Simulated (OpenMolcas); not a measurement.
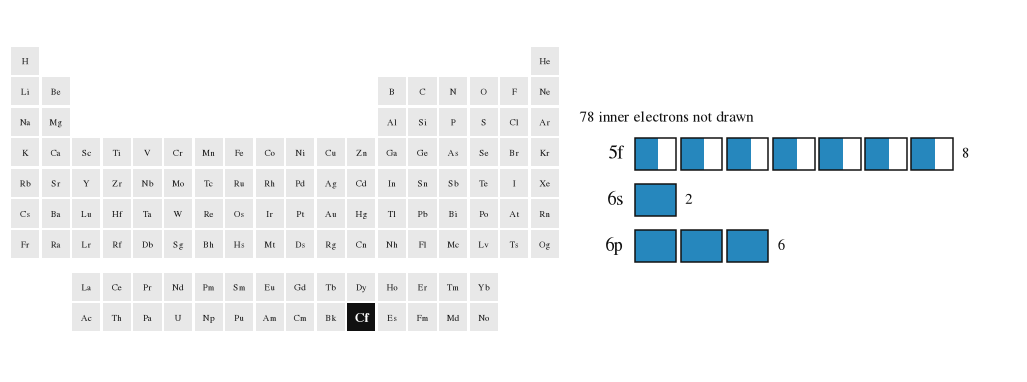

Left, the place of californium in the periodic table; right, the outer shells of the leading configuration of the lowest level: a box for each of the 2l + 1 orbitals, shaded by the share of the shell that is filled, with the electron count at the right.

Cf⁴⁺: multiconfigurational calculation (part 1 of 2)

System: Cf⁴⁺.
Method: state-averaged CASSCF, active space 8 electrons in the shell 5f, basis ANO-DK3-FREE, DKH3 scalar Hamiltonian, spin-orbit coupling by RASSI with atomic mean-field integrals (OpenMolcas).

Input:
```
&GATEWAY
Basis set
Cf.....  / inline
98.0 3
35 12
328.92027e10
308.969460e9
48169758000.00000000
9936159100.00000000
2463913700.00000000
718162640.00000000
241120930.00000000
86786178.00000000
30999086.00000000
10789847.00000000
3732897.30000000
1313180.70000000
479496.33000000
184415.39000000
75241.16200000
32745.81400000
15119.15600000
7260.64150000
3577.89390000
1802.88520000
922.83438000
472.24439000
243.03673000
121.36865000
70.36271700
39.24197300
21.30763300
12.02925900
6.45346540
3.30252900
1.32080830
0.76137100
0.32053513
805.33502e-4
305.87168e-4
3.2e-06 -1.4e-06 7e-07 4e-07 -2e-07 1e-07 0 0 0 0 0 0
1.24e-05 -5.4e-06 2.7e-06 1.4e-06 -7e-07 3e-07 1e-07 0 0 0 0 0
3.46e-05 -1.51e-05 7.4e-06 3.9e-06 -2e-06 9e-07 2e-07 0 0 0 0 0
8.32e-05 -3.62e-05 1.78e-05 9.4e-06 -4.8e-06 2.1e-06 5e-07 0 0 0 0 0
0.0001786 -7.74e-05 3.81e-05 2.01e-05 -1.02e-05 4.5e-06 1.2e-06 0 0 0 0 0
0.0003401 -0.0001471 7.24e-05 3.81e-05 -1.95e-05 8.6e-06 2.2e-06 0 0 0 0 0
0.0006032 -0.0002605 0.0001282 6.74e-05 -3.44e-05 1.52e-05 3.9e-06 0 0 0 0 0
0.0011058 -0.0004769 0.0002346 0.0001234 -6.31e-05 2.79e-05 7.2e-06 0 0 0 0 0
0.0021309 -0.0009184 0.0004517 0.0002376 -0.0001214 5.37e-05 1.38e-05 0 0 0 0 0
0.0041191 -0.0017754 0.0008734 0.0004594 -0.0002347 0.0001038 2.67e-05 0 0 0 0 0
0.0077934 -0.0033641 0.0016555 0.0008709 -0.0004449 0.0001968 5.05e-05 0 0 0 0 0
0.0142861 -0.0061909 0.0030486 0.001604 -0.0008195 0.0003625 9.31e-05 0 0 0 0 0
0.0251397 -0.0109756 0.0054124 0.0028487 -0.0014556 0.0006439 0.0001653 0 0 0 0 0
0.0424355 -0.0187654 0.0092744 0.0048841 -0.0024961 0.0011043 0.0002836 0 0 0 0 0
0.0684772 -0.0308961 0.0153275 0.0080801 -0.0041305 0.0018274 0.0004692 0 0 0 0 0
0.104831 -0.0487723 0.0243259 0.0128398 -0.0065664 0.0029057 0.0007465 0 0 0 0 0
0.1536261 -0.0747088 0.0375884 0.0198902 -0.0101782 0.0045037 0.0011558 0 0 0 0 0
0.2128221 -0.1104173 0.0562076 0.0298177 -0.0152714 0.0067611 0.0017384 0 0 0 0 0
0.2560044 -0.1437434 0.0744345 0.0397038 -0.020362 0.0090132 0.0023103 0 0 0 0 0
0.2304792 -0.1296803 0.0663972 0.0351935 -0.0180206 0.0079817 0.0020597 0 0 0 0 0
0.1195321 0.0253788 -0.0324446 -0.0203058 0.0108735 -0.0048778 -0.001275 0 0 0 0 0
0.021294 0.3576126 -0.3075504 -0.187643 0.0999519 -0.0446673 -0.0114476 0 0 0 0 0
0.0004073 0.51966 -0.5547478 -0.3596498 0.1951152 -0.0876935 -0.022656 0 0 0 0 0
-3.57e-05 0.2203098 -0.1232124 -0.068301 0.0362303 -0.0160413 -0.0039 0 0 0 0 0
4.24e-05 -0.0070667 0.7015043 0.7996264 -0.514036 0.2407036 0.0618799 0 0 0 0 0
-8.28e-05 0.013811 0.56168 0.8072102 -0.546179 0.2615281 0.0687708 0 0 0 0 0
6.88e-05 -0.0080607 0.110756 -0.4606666 0.4482175 -0.232694 -0.0626669 0 0 0 0 0
-4.1e-05 0.0046505 -0.0038173 -0.9561186 1.3636191 -0.8042155 -0.2133099 0 0 0 0 0
2.24e-05 -0.0023188 0.0032059 -0.216452 -0.0834527 0.1418447 0.038317 0 0 0 0 0
-1.05e-05 0.0010012 -0.0014701 -0.0027062 -1.2602296 1.2151474 0.358058 0 0 0 0 0
5.2e-06 -0.0005035 0.0006377 -0.001409 -0.2839438 0.2342578 0.0640583 1 0 0 0 0
-3.1e-06 0.0003035 -0.0003833 0.0006678 0.0648167 -1.0621413 -0.4022071 0 1 0 0 0
8e-07 -7.55e-05 9.88e-05 -0.0001064 -0.0133769 -0.4644972 -0.3660916 0 0 1 0 0
-2e-07 1.84e-05 -2.36e-05 2.87e-05 0.0029041 -0.0035827 0.5336768 0 0 0 1 0
1e-07 -6.7e-06 8.6e-06 -1.02e-05 -0.001042 -0.0004978 0.6841799 0 0 0 0 1
26 10
495751680.00000000
69639169.00000000
14029526.00000000
3462831.10000000
992012.77000000
319189.27000000
112496.16000000
42912.49400000
17541.81500000
7597.76880000
3461.18600000
1652.41620000
823.38063000
426.22371000
227.23604000
123.41102000
68.74408200
38.44034300
21.10831000
11.84414200
6.46812440
3.49929030
1.82204430
0.83093956
0.37613038
0.15435246
9.1e-06 -4.9e-06 -2.6e-06 -1.3e-06 5e-07 0 0 0 0 0
2.88e-05 -1.54e-05 -8.2e-06 -4e-06 1.6e-06 0 0 0 0 0
7.84e-05 -4.19e-05 -2.23e-05 -1.1e-05 4.3e-06 0 0 0 0 0
0.0001946 -0.0001043 -5.54e-05 -2.74e-05 1.06e-05 0 0 0 0 0
0.0004562 -0.0002449 -0.0001301 -6.45e-05 2.49e-05 0 0 0 0 0
0.0010431 -0.0005618 -0.0002986 -0.000148 5.71e-05 0 0 0 0 0
0.0023765 -0.0012856 -0.0006842 -0.0003392 0.000131 0 0 0 0 0
0.0054249 -0.0029522 -0.0015733 -0.0007802 0.000301 0 0 0 0 0
0.0125222 -0.0068742 -0.0036718 -0.0018225 0.0007039 0 0 0 0 0
0.0291316 -0.0161933 -0.0086768 -0.0043083 0.0016624 0 0 0 0 0
0.066412 -0.0376535 -0.0202798 -0.0100903 0.0039006 0 0 0 0 0
0.139796 -0.0815817 -0.0442757 -0.022056 0.008513 0 0 0 0 0
0.2487421 -0.1508201 -0.0827221 -0.041379 0.0160284 0 0 0 0 0
0.3291062 -0.2026945 -0.1115751 -0.0557339 0.0214804 0 0 0 0 0
0.2681393 -0.1055457 -0.0447138 -0.020583 0.007965 0 0 0 0 0
0.1027413 0.2243193 0.1976134 0.1115693 -0.0447258 0 0 0 0 0
0.0111378 0.5020244 0.4543982 0.258153 -0.1018797 0 0 0 0 0
0.0008735 0.3404863 0.1911443 0.0849516 -0.0333525 0 0 0 0 0
-0.0005085 0.072683 -0.4740794 -0.409425 0.1823722 0 0 0 0 0
0.000222 0.0017102 -0.5984267 -0.5831717 0.2568004 0 0 0 0 0
-0.0001444 0.0006786 -0.1752693 0.2003581 -0.1387221 0 0 0 0 0
8.81e-05 -0.00044 -0.0079341 0.7329227 -0.4915061 1 0 0 0 0
-3.51e-05 0.0001078 -0.0014528 0.3442243 -0.1445345 0 1 0 0 0
1.44e-05 -4.83e-05 0.0004059 0.032426 0.5083755 0 0 1 0 0
-5.6e-06 1.86e-05 -0.000137 -0.0002964 0.5747001 0 0 0 1 0
1.4e-06 -4.9e-06 3.06e-05 0.0001415 0.1453408 0 0 0 0 1
18 7
40561.83200000
10077.65800000
3459.06950000
1410.59260000
643.14555000
317.26435000
165.53876000
89.74490400
49.96041800
28.28653000
16.30697400
9.73758190
6.18268850
3.82552030
2.35073060
1.39067150
0.75756491
0.32775210
0.0001237 7.12e-05 -3.29e-05 0 0 0 0
0.0007828 0.0004517 -0.0002087 0 0 0 0
0.0039072 0.0022656 -0.0010489 0 0 0 0
0.0162238 0.009479 -0.004394 0 0 0 0
0.0545432 0.0322713 -0.0150145 0 0 0 0
0.1430413 0.0861636 -0.0402352 0 0 0 0
0.2738377 0.1648094 -0.0770262 0 0 0 0
0.3538876 0.1965206 -0.089441 0 0 0 0
0.2614107 0.0342929 0.0034965 0 0 0 0
0.0949923 -0.2758896 0.179527 0 0 0 0
0.0136799 -0.4391137 0.2771761 0 0 0 0
0.0007176 -0.2824484 0.1098047 0 0 0 0
0.0001073 -0.0970377 -0.186768 0 0 0 0
-0.0001032 -0.0227034 -0.38182 0 0 0 0
1.37e-05 -0.0002175 -0.3611402 1 0 0 0
-2.76e-05 -0.0006488 -0.2057122 0 1 0 0
9e-07 0.0001294 -0.0582715 0 0 1 0
-2.2e-06 -2.93e-05 -0.0048844 0 0 0 1
13 6
2069.96330000
705.21611000
304.24182000
146.85433000
75.14715600
39.89830800
21.27824900
11.28789400
5.83177410
2.84603800
1.30757350
0.55123261
0.20257310
-0.0002917 -0.0001031 0 0 0 0
-0.0024778 -0.0008736 0 0 0 0
-0.0134875 -0.0047888 0 0 0 0
-0.051119 -0.0181374 0 0 0 0
-0.1393732 -0.0498372 0 0 0 0
-0.2701977 -0.0936205 0 0 0 0
-0.3622878 -0.1134136 0 0 0 0
-0.3001448 -0.0370624 0 0 0 0
-0.1218026 0.1808047 0 0 0 0
-0.0158685 0.3795185 1 0 0 0
-0.0004386 0.38984 0 1 0 0
-0.0001563 0.256431 0 0 1 0
-3.44e-05 0.0949711 0 0 0 1
Cf 0.0 0.0 0.0
End of basis
Finite
Symmetry
XYZ
AngMom=0.0 0.0 0.0
AMFI
&SEWARD
Relativistic=R03O02
&RASSCF
FileOrb=start.orb
Symmetry=1
Spin=7
nActEl=8 0 0
Inactive=21 22
Ras2=0 7
CIRoot=7 7 1
SDav=7
CIMx=300
Iter=120 100
PrWF=0.3
OrbListing=Nothing
MaxOrb=0
Atom
>>> COPY $Project.JobIph JOB001
&RASSCF
FileOrb=start.orb
Symmetry=1
Spin=5
nActEl=8 0 0
Inactive=21 22
Ras2=0 7
CIRoot=140 140 1
SDav=140
CIMx=300
Iter=120 100
PrWF=0.3
OrbListing=Nothing
MaxOrb=0
Atom
>>> COPY $Project.JobIph JOB002
&RASSCF
FileOrb=start.orb
Symmetry=1
Spin=3
nActEl=8 0 0
Inactive=21 22
Ras2=0 7
CIRoot=272 272 1
SDav=588
CIMx=300
Iter=120 100
PrWF=0.3
OrbListing=Nothing
MaxOrb=0
Atom
CIOnly
>>> COPY $Project.JobIph JOB003
&RASSCF
FileOrb=start.orb
Symmetry=1
Spin=1
nActEl=8 0 0
Inactive=21 22
Ras2=0 7
CIRoot=272 272 1
SDav=490
CIMx=300
Iter=120 100
PrWF=0.3
OrbListing=Nothing
MaxOrb=0
Atom
CIOnly
>>> COPY $Project.JobIph JOB004
&RASSI
NrOfJobIphs=4 7 105 141 47
1 2 3 4 5 6 7
1 2 3 4 5 6 7 8 9 10 11 12 13 14 15 16 17 18 19 20 21 22 23 24 25 26 27
28 29 30 31 32 33 34 35 36 37 38 39 40 41 42 43 44 45 46 47 48 49 50 51
52 53 54 55 56 57 58 59 60 61 62 63 64 65 66 67 68 69 70 71 72 73 74 75
76 77 78 79 80 81 82 83 84 85 86 87 88 89 90 91 92 93 94 95 96 97 98 99
100 101 102 103 104 105
1 2 3 4 5 6 7 8 9 10 11 12 13 14 15 16 17 18 19 20 21 22 23 24 25 26 27
28 29 30 31 32 33 34 35 36 37 38 39 40 41 42 43 44 45 46 47 48 49 50 51
52 53 54 55 56 57 58 59 60 61 62 63 64 65 66 67 68 69 70 71 72 73 74 75
76 77 78 79 80 81 82 83 84 85 86 87 88 89 90 91 92 93 94 95 96 97 98 99
100 101 102 103 104 105 106 107 108 109 110 111 112 113 114 115 116 117
118 119 120 121 122 123 124 125 126 127 128 129 130 131 132 133 134 135
136 137 138 139 140 141
1 2 3 4 5 6 7 8 9 10 11 12 13 14 15 16 17 18 19 20 21 22 23 24 25 26 27
28 29 30 31 32 33 34 35 36 37 38 39 40 41 42 43 44 45 46 47
IphNames
JOB001
JOB002
JOB003
JOB004
EJob
SpinOrbit
DIPRint=1.0
SOCoupling=1000.0
Subsets=2
Property=9
'ANGMOM' 1 'ANGMOM' 2 'ANGMOM' 3 'MLTPL  1' 1 'MLTPL  1' 2 'MLTPL  1' 3
'AMFI' 1 'AMFI' 2 'AMFI' 3
SOProperty=3
'ANGMOM' 1 'ANGMOM' 2 'ANGMOM' 3
```

The file start.orb holds starting orbitals from an earlier step. A driver script formed the levels outside the program, from RASSI's spin-orbit matrix and the active-space energies, averaged over the components of each term or state.

Output (extracts):
```
--- SEWARD ---
Basis set label: CF..............................................................................

      Electronic valence basis set:
      ------------------
      Associated Effective Charge  98.000000 au
      Associated Actual Charge     98.000000 au
      Nuclear Model: Finite nucleus - Gaussian distribution
        Gaussian exponent, Xi/bohr**(-2):  1.23013E+08

      Shell  nPrim  nBasis  Cartesian Spherical Contaminant
         s      35      12        X
         p      26      10        X
         d      18       7                 X
         f      13       6                 X
Relativistic=R03O02
                  Relativistic Douglas-Kroll-Hess integrals:
                    - DKH order of Hamiltonian: 3
                    - DKH order of Properties : 2
--- RASSCF ---
Wave function specifications:
      -----------------------------

      Number of closed shell electrons          86
      Number of electrons in active shells       8
      Max number of holes in RAS1 space          0
      Max nr of electrons in RAS3 space          0
      Number of inactive orbitals               43
      Number of active orbitals                  7
      Number of secondary orbitals              69
      Spin quantum number                      3.0
      State symmetry                             1
Orbital specifications:
      -----------------------

      Symmetry species                           1   2
                                                ag  au
      Frozen orbitals                            0   0
      Inactive orbitals                         21  22
      Active orbitals                            0   7
      RAS1 orbitals                              0   0
      RAS2 orbitals                              0   7
      RAS3 orbitals                              0   0
      Secondary orbitals                        26  43
      Deleted orbitals                           0   0
      Number of basis functions                 47  72
      Number of CSFs                             7
      Number of root(s) required                 7
      Iter CI   SX   CI       RASSCF       Energy    max ROT     max BLB   max BLB  Level Ln srch  Step   QN
          iter iter root      energy       change     param      element    value   shift minimum  type update
 Nr of preliminary CI iterations:   1
      Total energies have been shifted. Add               -32000.00 au
        1   1   16    0  -929.26705988    0.00E+00  -1.07E-01*   1  25 1 -2.36E+01*  0.00   0.00    SX    NO
        2   1   18    0  -929.80624315   -5.39E-01* -4.35E-02   17  29 1  3.66E-01*  0.00   0.00    SX    NO
        3   1   18    0  -929.85138780   -4.51E-02* -4.19E-02   20  32 1 -2.65E-01*  0.00   0.00    SX    NO
        4   1   18    0  -929.87136020   -2.00E-02* -3.59E-02   20  32 1  2.17E-01*  0.00   0.00    SX    NO
        5   1   18    0  -929.88198170   -1.06E-02* -1.49E-02   20  32 1 -1.80E-01*  0.00   0.54    LS   YES
        6   1   16    0  -929.91097325   -2.90E-02* -2.45E-03   19  31 1 -1.56E-02*  0.00   1.11    QN   YES
        7   1   13    0  -929.91128599   -3.13E-04* -1.73E-04   21  23 1 -1.15E-03*  0.00   0.96    QN   YES
        8   1   10    0  -929.91128750   -1.51E-06* -1.75E-05    8  34 2 -3.44E-04*  0.00   0.88    QN   YES
        9   1    7    0  -929.91128755   -5.45E-08*  2.54E-06    7  33 2  2.98E-05   0.00   0.97    QN   YES
       10   1    3    0  -929.91128755   -4.80E-10   4.20E-07   21  23 1 -3.27E-06   0.00   1.00    QN   YES
      Convergence after 10 iterations
       11   1    3    0  -929.91128755    7.28E-12   4.20E-07   21  25 1  1.85E-06   0.00   1.00    QN   YES
      Natural orbitals and occupation numbers for root  1
      sym 2:   1.000000   1.000000   2.000000   1.000000   1.000000   1.000000   1.000000
      Natural orbitals and occupation numbers for root  2
      sym 2:   1.000000   1.000000   1.000000   2.000000   1.000000   1.000000   1.000000
      Natural orbitals and occupation numbers for root  3
      sym 2:   1.000000   1.000000   1.000000   1.000000   1.000000   1.000000   2.000000
::    RASSCF root number  1 Total energy: -32929.91128755
::    RASSCF root number  2 Total energy: -32929.91128755
::    RASSCF root number  3 Total energy: -32929.91128755
::    RASSCF root number  4 Total energy: -32929.91128755
::    RASSCF root number  5 Total energy: -32929.91128755
::    RASSCF root number  6 Total energy: -32929.91128755
::    RASSCF root number  7 Total energy: -32929.91128755
--- RASSCF ---
Wave function specifications:
      -----------------------------

      Number of closed shell electrons          86
      Number of electrons in active shells       8
      Max number of holes in RAS1 space          0
      Max nr of electrons in RAS3 space          0
      Number of inactive orbitals               43
      Number of active orbitals                  7
      Number of secondary orbitals              69
      Spin quantum number                      2.0
      State symmetry                             1
Orbital specifications:
      -----------------------

      Symmetry species                           1   2
                                                ag  au
      Frozen orbitals                            0   0
      Inactive orbitals                         21  22
      Active orbitals                            0   7
      RAS1 orbitals                              0   0
      RAS2 orbitals                              0   7
      RAS3 orbitals                              0   0
      Secondary orbitals                        26  43
      Deleted orbitals                           0   0
      Number of basis functions                 47  72
      Number of CSFs                           140
      Number of root(s) required               140
      Iter CI   SX   CI       RASSCF       Energy    max ROT     max BLB   max BLB  Level Ln srch  Step   QN
          iter iter root      energy       change     param      element    value   shift minimum  type update
 Nr of preliminary CI iterations:   1
      Total energies have been shifted. Add               -32000.00 au
        1   1    8    0  -929.72282284    0.00E+00   4.71E-03   29  51 2  1.57E-02*  0.00   0.00    SX    NO
        2   1   18    0  -929.72326627   -4.43E-04* -1.56E-03   21  23 1  1.13E-02*  0.00   0.00    SX    NO
        3   1   14    0  -929.72329799   -3.17E-05* -1.50E-03   16  28 1  7.97E-03*  0.00   0.00    SX    NO
        4   1   18    0  -929.72331352   -1.55E-05* -1.24E-03   16  28 1 -7.44E-03*  0.00   0.00    SX    NO
        5   1   18    0  -929.72332531   -1.18E-05* -5.80E-04   16  28 1  6.65E-03*  0.00   0.53    LS   YES
        6   1    9    0  -929.72336777   -4.25E-05*  8.96E-06   13  30 1 -1.23E-04*  0.00   1.00    QN   YES
        7   1    7    0  -929.72336778   -7.33E-09  -2.27E-06    9  33 2  3.04E-05   0.00   0.86    QN   YES
      Convergence after  7 iterations
        8   1    7    0  -929.72336778   -5.97E-10  -2.27E-06   17  33 2  2.11E-06   0.00   0.86    QN   YES
      Natural orbitals and occupation numbers for root  1
      sym 2:   1.091527   1.089079   1.115062   1.221913   1.075798   1.222004   1.184617
      Natural orbitals and occupation numbers for root  2
      sym 2:   1.091890   1.221891   1.184617   1.222009   1.075775   1.088724   1.115093
      Natural orbitals and occupation numbers for root  3
      sym 2:   1.222007   1.184617   1.115080   1.088865   1.075785   1.221900   1.091745
::    RASSCF root number  1 Total energy: -32929.81391942
::    RASSCF root number  2 Total energy: -32929.81391942
::    RASSCF root number  3 Total energy: -32929.81391942
::    RASSCF root number  4 Total energy: -32929.81391942
::    RASSCF root number  5 Total energy: -32929.81391942
::    RASSCF root number  6 Total energy: -32929.80226860
::    RASSCF root number  7 Total energy: -32929.80226860
::    RASSCF root number  8 Total energy: -32929.80226860
::    RASSCF root number  9 Total energy: -32929.80226860
::    RASSCF root number 10 Total energy: -32929.80226860
::    RASSCF root number 11 Total energy: -32929.80226860
::    RASSCF root number 12 Total energy: -32929.80226860
::    RASSCF root number 13 Total energy: -32929.80226860
::    RASSCF root number 14 Total energy: -32929.80226860
::    RASSCF root number 15 Total energy: -32929.80226860
::    RASSCF root number 16 Total energy: -32929.80226860
::    RASSCF root number 17 Total energy: -32929.80226860
::    RASSCF root number 18 Total energy: -32929.80226860
::    RASSCF root number 19 Total energy: -32929.80226860
::    RASSCF root number 20 Total energy: -32929.80226860
::    RASSCF root number 21 Total energy: -32929.80226860
::    RASSCF root number 22 Total energy: -32929.80226860
::    RASSCF root number 23 Total energy: -32929.79665182
::    RASSCF root number 24 Total energy: -32929.79665182
::    RASSCF root number 25 Total energy: -32929.79665182
::    RASSCF root number 26 Total energy: -32929.79665182
::    RASSCF root number 27 Total energy: -32929.79665182
::    RASSCF root number 28 Total energy: -32929.79665182
::    RASSCF root number 29 Total energy: -32929.79665182
::    RASSCF root number 30 Total energy: -32929.79665182
```

(Continued in part 2.) Outcome of the run: converged.

Time and hardware: the OpenMolcas run behind this took 4.7 min of wall time on one thread (processor not recorded).
